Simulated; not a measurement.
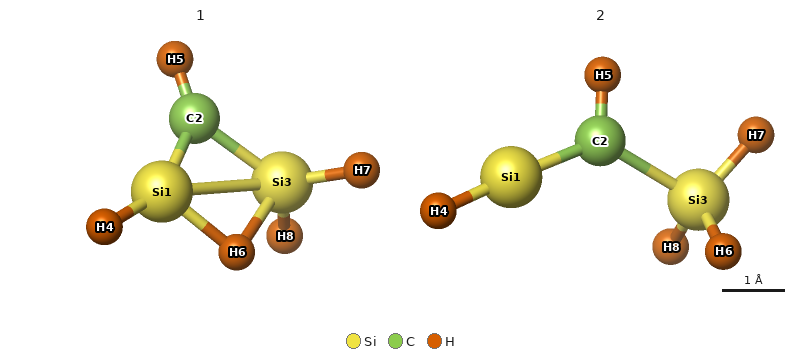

Two geometries of CH5Si2 (charge +1), drawn at one scale. One is the start of a relaxation, the other its converged end. Style: ball-and-stick. Shown at a tilt.

These are results of RKS PBE0-D4/def2-TZVP, not measurements. (force threshold 0.005 eV/Å; at most 200 steps)

**Which of the two is the end point?**

Structure 1 is the relaxed one. The largest move after the best rigid fit is that of H6, 1.42 Å. Largest moves by element: H 1.42 Å, Si 0.86 Å, C 0.53 Å. Near-neighbour distances that change, for instance: Si1–H6 3.690 → 1.598 Å, Si1–Si3 3.383 → 2.438 Å, Si3–H6 1.461 → 1.796 Å, C2–Si3 1.987 → 1.817 Å. New bonds form, among them: Si1–H6 (3.69 → 1.60 Å). Among the angles between lasting bonds that change: Si1–C2–Si3 130.7° → 88.1°, C2–Si1–H4 177.7° → 153.7°, Si1–C2–H5 115.5° → 138.4°. The energy falls by 129.0 kJ/mol in 20 geometry steps. Largest force component: 2.9 eV/Å at the start, 0.0017 eV/Å at the end.

Time and hardware: the PBE0-D4/def2-TZVP relaxation behind this (8 atoms in its input) took 42 s of wall time on 2 threads of Intel Xeon Platinum 8488C. The host was shared, so the time is rough. The program was a development build.
